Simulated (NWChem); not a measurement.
Single-point calculation, with input and output: BSiH₄O₂F

System: BSiH₄O₂F.
Method: B3LYP/6-31G*, RKS (NWChem 7.3.0).

A bond length was changed on purpose from its optimised value.

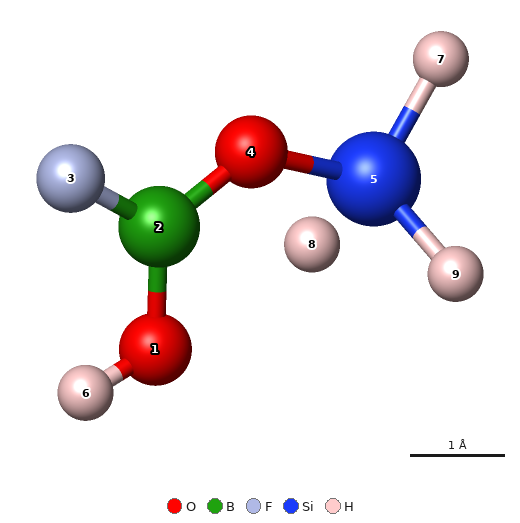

*The input geometry (ball-and-stick view, seen at a tilt; atoms are numbered from 1 in the order of the input). Sticks are drawn by distance; a stretched bond gets none, so the picture shows separate pieces.*

Bond lengths as drawn: B–F 1.33 Å, B–O 1.35 to 1.36 Å, H–O 0.96 Å, H–Si 1.48 Å and O–Si 1.65 Å.

The input
```
start bfh4o2si
memory total 2200 mb

geometry noautosym nocenter noautoz
   O    -1.224272    0.713041    1.005366
   B    -0.005572    1.313441    0.964066
   F     0.112528    2.607141    1.269266
   O     1.098728    0.623241    0.617566
   Si    1.324028   -0.958559    0.186366
   H    -1.932672    1.306241    1.265466
   H     2.771728   -1.117559   -0.079534
   H     0.154500   -1.427600   -1.647800
   H     0.908028   -1.854659    1.293166
end

basis "ao basis" spherical bse
   O library 6-31G*
   B library 6-31G*
   F library 6-31G*
   Si library 6-31G*
   H library 6-31G*
end

dft
   xc b3lyp
   grid xfine
   convergence energy 1e-08
   iterations 100
   mulliken
   noprint "final vectors analysis"
end

task dft energy
```

Launch command:
```bash
nwchem bfh4o2si.nw > bfh4o2si.out
```

Output
```
Northwest Computational Chemistry Package (NWChem) 7.3.0
             --------------------------------------------------------

           Job information
           ---------------

    nwchem branch   = 7.3.0
    use scalapack   = T
    input           = bfh4o2si.nw
    prefix          = bfh4o2si.
    data base       = ./bfh4o2si.db
    status          = startup
    nproc           =        1

           Memory information
           ------------------

    heap     =     72089594 doubles =      550.0 Mbytes
    stack    =     72089599 doubles =      550.0 Mbytes
    global   =    144179200 doubles =     1100.0 Mbytes (distinct from heap & stack)
    total    =    288358393 doubles =     2200.0 Mbytes
    verify   = yes
    hardfail = no

           Directory information
           ---------------------

  0 permanent = .
  0 scratch   = .

                                NWChem Input Module
                                -------------------

 Scaling coordinates for geometry "geometry" by  1.889725989
 (inverse scale =  0.529177249)

                             Geometry "geometry" -> ""
                             -------------------------

 Output coordinates in angstroms (scale by  1.889725989 to convert to a.u.)

  No.       Tag          Charge          X              Y              Z
 ---- ---------------- ---------- -------------- -------------- --------------
    1 O                    8.0000    -1.22427200     0.71304100     1.00536600
    2 B                    5.0000    -0.00557200     1.31344100     0.96406600
    3 F                    9.0000     0.11252800     2.60714100     1.26926600
    4 O                    8.0000     1.09872800     0.62324100     0.61756600
    5 Si                  14.0000     1.32402800    -0.95855900     0.18636600
    6 H                    1.0000    -1.93267200     1.30624100     1.26546600
    7 H                    1.0000     2.77172800    -1.11755900    -0.07953400
    8 H                    1.0000     0.15450000    -1.42760000    -1.64780000
    9 H                    1.0000     0.90802800    -1.85465900     1.29316600

      Atomic Mass
      -----------

      O                 15.994910
      B                 11.009310
      F                 18.998400
      Si                27.976930
      H                  1.007825

 Effective nuclear repulsion energy (a.u.)     219.7177760639

            Nuclear Dipole moment (a.u.)
            ----------------------------
        X                 Y               Z
 ---------------- ---------------- ----------------
    38.5854003334    45.7471046719    61.7328164840

            XYZ format geometry
            -------------------
     9
 geometry
 O                    -1.22427200     0.71304100     1.00536600
 B                    -0.00557200     1.31344100     0.96406600
 F                     0.11252800     2.60714100     1.26926600
 O                     1.09872800     0.62324100     0.61756600
 Si                    1.32402800    -0.95855900     0.18636600
 H                    -1.93267200     1.30624100     1.26546600
 H                     2.77172800    -1.11755900    -0.07953400
 H                     0.15450000    -1.42760000    -1.64780000
 H                     0.90802800    -1.85465900     1.29316600

 ==============================================================================
                                internuclear distances
 ------------------------------------------------------------------------------
       center one      |      center two      | atomic units |  angstroms
 ------------------------------------------------------------------------------
    2 B                |   1 O                |     2.56851  |     1.35920
    3 F                |   2 B                |     2.52174  |     1.33445
    4 O                |   2 B                |     2.54652  |     1.34756
    5 Si               |   4 O                |     3.12736  |     1.65493
    6 H                |   1 O                |     1.81391  |     0.95988
    7 H                |   5 Si               |     2.79770  |     1.48048
    9 H                |   5 Si               |     2.80359  |     1.48360
 ------------------------------------------------------------------------------
                         number of included internuclear distances:          7
 ==============================================================================

 ==============================================================================
                                 internuclear angles
 ------------------------------------------------------------------------------
        center 1       |       center 2       |       center 3       |  degrees
 ------------------------------------------------------------------------------
    2 B                |   1 O                |   6 H                |   113.39
    1 O                |   2 B                |   3 F                |   120.04
    1 O                |   2 B                |   4 O                |   121.09
    3 F                |   2 B                |   4 O                |   118.87
    2 B                |   4 O                |   5 Si               |   131.92
    4 O                |   5 Si               |   7 H                |   106.41
    4 O                |   5 Si               |   9 H                |   110.17
    7 H                |   5 Si               |   9 H                |   110.08
 ------------------------------------------------------------------------------
                            number of included internuclear angles:          8
 ==============================================================================

                      Basis "ao basis" -> "" (spherical)
                      -----
  [basis functions not shown]

 Summary of "ao basis" -> "" (spherical)
 ------------------------------------------------------------------------------
       Tag                 Description            Shells   Functions and Types
 ---------------- ------------------------------  ------  ---------------------
 O                           6-31G*                  6       14   3s2p1d
 B                           6-31G*                  6       14   3s2p1d
 F                           6-31G*                  6       14   3s2p1d
 Si                          6-31G*                  8       18   4s3p1d
 H                           6-31G*                  2        2   2s

                                 NWChem DFT Module
                                 -----------------

 Summary of "ao basis" -> "ao basis" (spherical)
 ------------------------------------------------------------------------------
       Tag                 Description            Shells   Functions and Types
 ---------------- ------------------------------  ------  ---------------------
 O                           6-31G*                  6       14   3s2p1d
 B                           6-31G*                  6       14   3s2p1d
 F                           6-31G*                  6       14   3s2p1d
 Si                          6-31G*                  8       18   4s3p1d
 H                           6-31G*                  2        2   2s

  Caching 1-el integrals
  itol2e modified to match energy
  convergence criterion.
  tol_rho modified to match energy
  convergence criterion.

            General Information
            -------------------
          SCF calculation type: DFT
          Wavefunction type:  closed shell.
          No. of atoms     :     9
          No. of electrons :    48
           Alpha electrons :    24
            Beta electrons :    24
          Charge           :     0
          Spin multiplicity:     1
          Use of symmetry is: off; symmetry adaption is: off
          Maximum number of iterations: 100
          AO basis - number of functions:    82
                     number of shells:    40
          Convergence on energy requested:  1.00D-08
          Convergence on density requested:  1.00D-05
          Convergence on gradient requested:  5.00D-04

              XC Information
              --------------
                         B3LYP Method XC Potential
                     Hartree-Fock (Exact) Exchange  0.200
                        Slater Exchange Functional  0.800 local
                    Becke 1988 Exchange Functional  0.720 non-local
              Lee-Yang-Parr Correlation Functional  0.810
                  VWN I RPA Correlation Functional  0.190 local

             Grid Information
             ----------------
          Grid used for XC integration:  xfine
          Radial quadrature: Mura-Knowles
          Angular quadrature: Lebedev.
          Tag              B.-S. Rad. Rad. Pts. Rad. Cut. Ang. Pts.
          ---              ---------- --------- --------- ---------
          O                   0.60      100          11.0      1454
          B                   0.85      100          11.0      1454
          F                   0.50      100          12.0      1454
          Si                  1.10      125          11.0      1454
          H                   0.35      100          13.0      1202
          Grid pruning is: on
          Number of quadrature shells:   925
          Spatial weights used:  Erf1

          Convergence Information
          -----------------------
          Convergence aids based upon iterative change in
          total energy or number of iterations.
          Levelshifting, if invoked, occurs when the
          HOMO/LUMO gap drops below (HL_TOL):  1.00D-02
          DIIS, if invoked, will attempt to extrapolate
          using up to (NFOCK): 10 stored Fock matrices.

                    Damping( 0%)  Levelshifting(0.5)       DIIS
                  --------------- ------------------- ---------------
          dE  on:    start            ASAP                start
          dE off:    2 iters        100 iters           100 iters

      Screening Tolerance Information
      -------------------------------
          Density screening/tol_rho:  1.00D-11
          AO Gaussian exp screening on grid/accAOfunc:  18
          CD Gaussian exp screening on grid/accCDfunc:  20
          XC Gaussian exp screening on grid/accXCfunc:  20
          Schwarz screening/accCoul:  1.00D-09

      Superposition of Atomic Density Guess
      -------------------------------------

 Sum of atomic energies:        -564.21736265

      Non-variational initial energy
      ------------------------------

 Total energy =    -565.739700
 1-e energy   =   -1217.389847
 2-e energy   =     431.932371
 HOMO         =      -0.298211
 LUMO         =       0.004063

   Time after variat. SCF:      0.3

     ---------------------------------------------
      Total Density - Mulliken Population Analysis
     ---------------------------------------------

    Atom       Charge   Shell Charges
 -----------   ------   -------------------------------------------------------
    1 O    8     8.88   2.00  0.92  3.12  0.89  1.94  0.01
    2 B    5     3.82   2.00  0.46  0.94  0.14  0.11  0.17
    3 F    9     9.48   2.00  0.95  3.45  0.98  2.10  0.01
    4 O    8     8.83   2.00  0.92  3.16  0.86  1.88  0.01
    5 Si  14    13.23   2.00  2.00  5.97  0.91  1.30  0.40  0.50  0.15
    6 H    1     0.45   0.35  0.10
    7 H    1     1.06   0.47  0.59
    8 H    1     1.18   0.36  0.82
    9 H    1     1.06   0.47  0.59
   Time prior to 1st pass:      0.3

 Grid_pts file          = ./bfh4o2si.gridpts.0
 Record size in doubles =  12289        No. of grid_pts per rec  =   3070
 Max. records in memory =    483        Max. recs in file   = *********

 Grid integrated density:      47.999999357355
 Requested integration accuracy:   0.10E-07

           Memory utilization after 1st SCF pass:
           Heap Space remaining (MW):       32.60            32595154
          Stack Space remaining (MW):       72.09            72088932

   convergence    iter        energy       DeltaE   RMS-Dens  Diis-err    time
 ---------------- ----- ----------------- --------- --------- ---------  ------
 d= 0,ls=0.0,diis     1   -567.0465203697 -7.87D+02  1.43D-02  9.62D-01     3.6
 d= 0,ls=0.0,diis     2   -567.0370845738  9.44D-03  6.86D-03  1.32D+00     6.7
 d= 0,ls=0.0,diis     3   -567.1550162315 -1.18D-01  1.41D-03  3.23D-02    10.1
 d= 0,ls=0.0,diis     4   -567.1571331285 -2.12D-03  7.17D-04  6.99D-03    14.1
 d= 0,ls=0.0,diis     5   -567.1578514205 -7.18D-04  1.56D-04  7.53D-04    17.3
  Resetting Diis
 d= 0,ls=0.0,diis     6   -567.1579229937 -7.16D-05  4.48D-05  1.12D-05    20.5
 d= 0,ls=0.0,diis     7   -567.1579246564 -1.66D-06  2.81D-05  1.70D-06    23.7
 d= 0,ls=0.0,diis     8   -567.1579243965  2.60D-07  1.53D-05  3.94D-06    26.9
 d= 0,ls=0.0,diis     9   -567.1579249099 -5.13D-07  1.74D-06  1.74D-08    30.0
 d= 0,ls=0.0,diis    10   -567.1579249127 -2.81D-09  4.09D-07  1.15D-09    33.3

         Total DFT energy =     -567.157924912720
      One electron energy =    -1220.422551075519
           Coulomb energy =      487.778453943494
    Exchange-Corr. energy =      -54.231603844576
 Nuclear repulsion energy =      219.717776063882

 Numeric. integr. density =       48.000000014647

     Total iterative time =     33.0s

     ---------------------------------------------
      Total Density - Mulliken Population Analysis
     ---------------------------------------------

    Atom       Charge   Shell Charges
 -----------   ------   -------------------------------------------------------
    1 O    8     8.58   2.00  0.90  2.97  0.91  1.79  0.02
    2 B    5     4.37   2.00  0.48  1.40  0.05  0.24  0.20
    3 F    9     9.27   2.00  0.93  3.33  0.99  2.01  0.01
    4 O    8     8.49   2.00  0.89  2.99  0.89  1.72  0.01
    5 Si  14    13.46   2.00  2.00  5.96  0.98  1.64  0.31  0.36  0.21
    6 H    1     0.57   0.47  0.10
    7 H    1     1.06   0.51  0.55
    8 H    1     1.13   0.38  0.75
    9 H    1     1.06   0.51  0.55

     -------------------------------------------
      Total Density - Lowdin Population Analysis
     -------------------------------------------

    Atom       Charge   Shell Charges
 -----------   ------   -------------------------------------------------------
    1 O    8     8.25   1.99  0.83  2.80  0.65  1.95  0.04
    2 B    5     5.11   1.97  0.39  1.26  0.26  0.74  0.50
    3 F    9     9.02   1.99  0.90  3.19  0.78  2.14  0.02
    4 O    8     8.20   1.99  0.81  2.81  0.62  1.94  0.03
    5 Si  14    13.60   2.00  1.98  5.88  0.70  1.50  0.44  0.83  0.28
    6 H    1     0.66   0.44  0.22
    7 H    1     1.03   0.50  0.53
    8 H    1     1.09   0.39  0.70
    9 H    1     1.03   0.50  0.53

 center of mass
 --------------
 x =   0.78453290 y =   1.11426644 z =   1.34158560

 moments of inertia (a.u.)
 ------------------
         666.843331453148         227.197655054811         102.644094660954
         227.197655054811         398.063800850467        -184.949730221896
         102.644094660954        -184.949730221896         902.489839861361

     Multipole analysis of the density
     ---------------------------------

     L   x y z        total         alpha         beta         nuclear
     -   - - -        -----         -----         ----         -------
     0   0 0 0     -0.000000    -24.000000    -24.000000     48.000000

     1   1 0 0     -0.276173    -19.430787    -19.430787     38.585400
     1   0 1 0      0.005714    -22.870695    -22.870695     45.747105
     1   0 0 1      0.493610    -30.619603    -30.619603     61.732816

     2   2 0 0    -24.046602   -116.604176   -116.604176    209.161749
     2   1 1 0     -4.222766     41.092518     41.092518    -86.407802
     2   1 0 1     -1.386897      1.898824      1.898824     -5.184545
     2   0 2 0    -28.060236   -189.497664   -189.497664    350.935093
     2   0 1 1     -0.993124    -79.278884    -79.278884    157.564644
     2   0 0 2    -26.835847    -79.063255    -79.063255    131.290663

 Task  times  cpu:       33.3s     wall:       33.3s
 Total times  cpu:       33.3s     wall:       33.3s
```

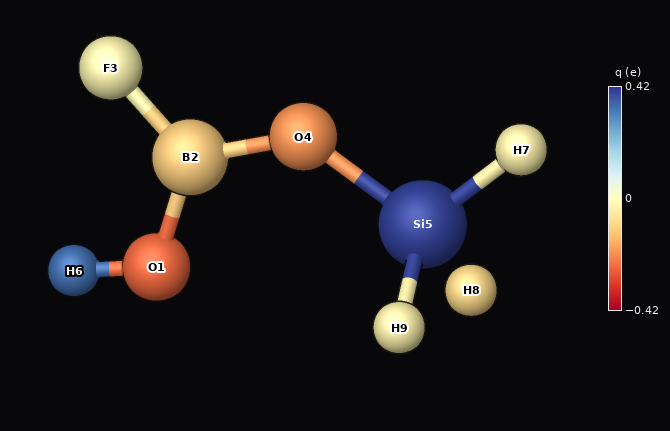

*Löwdin charges, as the colour of each atom (ball-and-stick view, seen at a tilt; atoms are numbered from 1 in the order of the input).*

By element: O −0.25 to −0.20, B −0.11, F −0.02, Si +0.40 and H −0.09 to +0.34 e.

Results in brief

| quantity | value |
| --- | --- |
| outcome | converged |
| total energy | −567.157925 hartree |
| basis functions | 82 |
| dipole moment | 1.44 D |
| hardware | 1 thread of Intel Xeon (Sapphire Rapids), 16 GiB of memory available, shared host |
| wall time | 34 s |
| peak memory | 0.14 GiB |
